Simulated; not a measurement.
# Ba adsorbed on Al: density of states

Ba on a (100) slab of Al, 5 metal layers, one Ba atom per 2 × 2 cell, on a bridge between two metal atoms. A PBE calculation by the program (a plane-wave cutoff of 420 eV and 8 × 8 × 1 k-points). Curves are smoothed (Gaussian, σ = 0.15 eV).

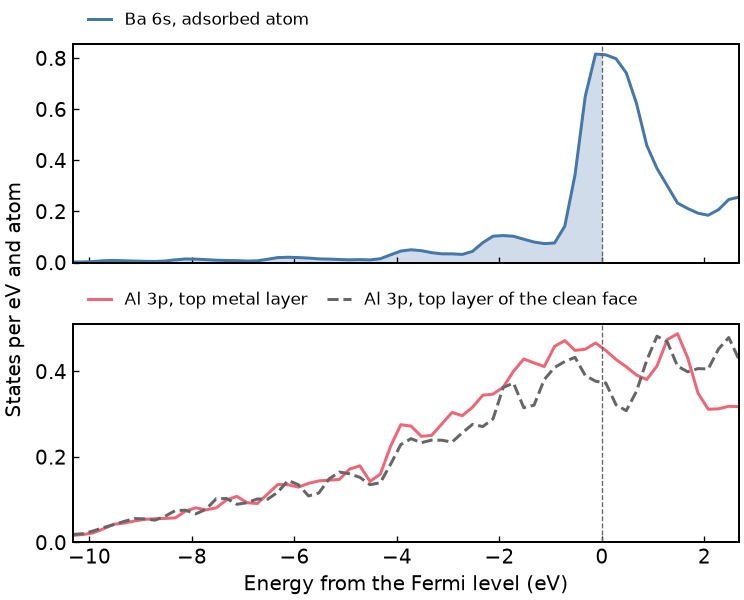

The filled Ba 6s states hold 0.7 electrons and peak at −0.1 eV.

Measured cost of the runs behind these results (PBE, cutoff 420 eV), all on 4 threads of Intel Xeon 6975P-C (Granite Rapids), shared host:

| run | formula | atoms | k-mesh | wall time |
| --- | --- | --- | --- | --- |
| relaxation of atoms and DOS | Al | 5 | 14×14×1 | 5 s |
| SCF, states at listed k-points, fields at the nuclei and DOS | BaAl20 | 21 | 8×8×1 | 88 s |
